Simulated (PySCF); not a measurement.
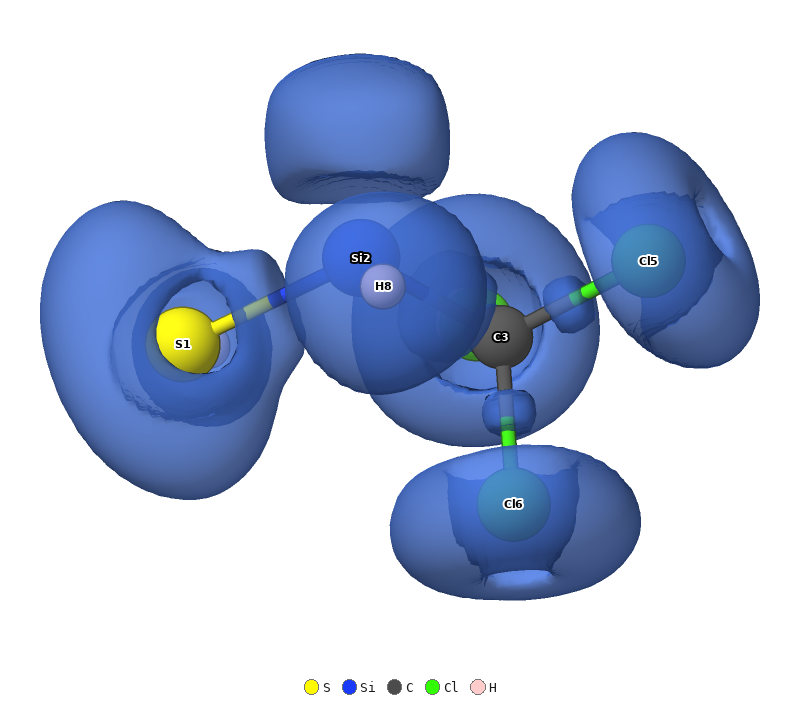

*CH2Cl3SSi (SMILES S[SiH]C(Cl)(Cl)Cl) (doublet). Isosurface of the ELF at 0.8 (blue), seen from one side. Core shells and regions of very low density are left out.*

Geometry: GFN2-xTB.

Theory: PySCF, UKS B3LYP, pcH-1 on C Cl H S Si, non-relativistic, mean-field spin-orbit, GIAO.

```xyz
8

S     2.3293   -0.3801    0.1070
Si    0.3229   -1.1304    0.1665
C    -0.9154    0.3380   -0.1495
Cl   -0.5790    1.1605   -1.6904
Cl   -2.5762   -0.2861   -0.1849
Cl   -0.7922    1.5409    1.1745
H     2.1568    0.3993   -0.9529
H     0.0629   -1.6326    1.5050
```

Identify the bonds, lone pairs and shells in this picture.

Answer. The surface consists of three regions between bonded C–Cl atoms (shared pairs), one region between bonded C–Si atoms (shared pairs), two regions around hydrogen nuclei, one region on S in which the atom's valence shell and bonds are merged, three rings or bowls of non-bonding electrons around Cl and one lobe on Si, pointing away from the bonds (non-bonding electrons).

Values along some short contacts:
C–Cl (1.77 Å): the ELF peaks at about 0.90 between the atoms (a covalent bond). C–Si (1.95 Å): the ELF peaks at about 1 between the atoms; a shared electron pair.

The PySCF run behind this (8 atoms in its input) took 53 s (wall time) on one thread of Arm Neoverse V2, with a peak memory of 0.79 GiB. The host was shared, so the time is rough.
